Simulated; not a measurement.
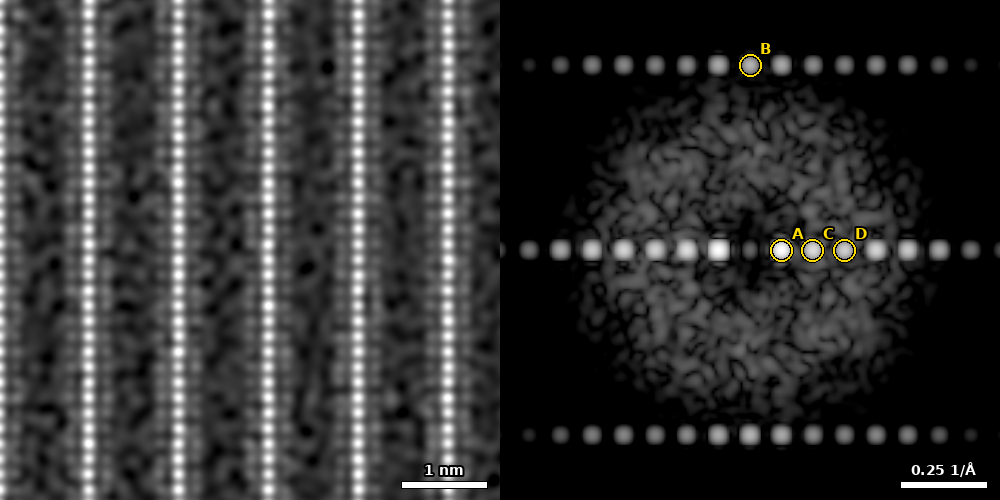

HAADF-like image of a crystal. The image is simulated as a sum over atoms of Z^1.7, blurred by a 1.25 Å probe (no channelling). The probe carries 25 % of its weight in a tail 2.5 times as wide. The display is stretched by a gamma of 0.8; percentages refer to the linear signal. The speckle of an amorphous layer was added.

The right panel is the modulus of the image's Fourier transform on a logarithmic scale.

Which lattice spacings do the marked spots stand for, and what angle do A and B enclose?

Answer. A: 10.8 Å, B: 1.8 Å, C: 5.4 Å, D: 3.6 Å; A and B enclose about 90°.

The crystal is PaBr2 (C2/m, No. 12) along [100]; the spots are (001), (0 -2 0), (002) and (003). Atomic positions: the end point of a relaxation at fixed volume with DFT PBE+U, scalar-relativistic, plane waves, PAW; the starting structure was generated, so it need not be a known form of this composition.

Cost: the PBE+U fixed-volume relaxation behind this (3 atoms in its input) needed 7.2 min of wall time on 2 threads (processor not recorded). The program was a development build.
